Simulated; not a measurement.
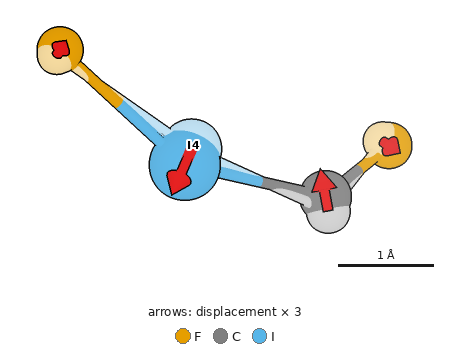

A relaxation of CIF$_{2}$ (charge +1). The starting structure is drawn faded, the final one solid; red arrows show the displacements, magnified 3 times. The two geometries are superimposed by the best rigid fit.

The picture is a ball-and-stick view, seen from a free direction.



Theory: RKS PBE-D4/def2-SVP. Set-up: force threshold 0.03 eV/Å; at most 250 steps.

Atoms of which element are displaced furthest, and by how much?

Answer. Iodine: up to 0.22 Å, against 0.16 Å for carbon.

What did the optimiser do to the structure, and how much energy did it gain?

Answer. Over 5 geometry steps the energy falls by 64.7 kJ/mol. The largest force component goes from 3.2 to 0.011 eV/Å. The I atom moves most after the best rigid fit: 0.22 Å. By element the largest moves are I 0.22 Å, C 0.16 Å, F 0.10 Å. Near-neighbour distances that change, for instance: C–I 1.987 → 2.022 Å, F–I 1.990 → 1.962 Å, C–F 1.254 → 1.230 Å. Among the angles between lasting bonds that change: F–C–I 122.9° → 143.0°, C–I–F 168.4° → 150.1°.

Time and hardware: the run behind this (4 atoms in its input) took 5.5 s on 2 threads of Intel Xeon Platinum 8259CL. The command was `dft run in.yaml --threads 2 --pin off --events-out ev --progress --plain --max-ram 4352MiB`. The host was shared, and the program was a development build.
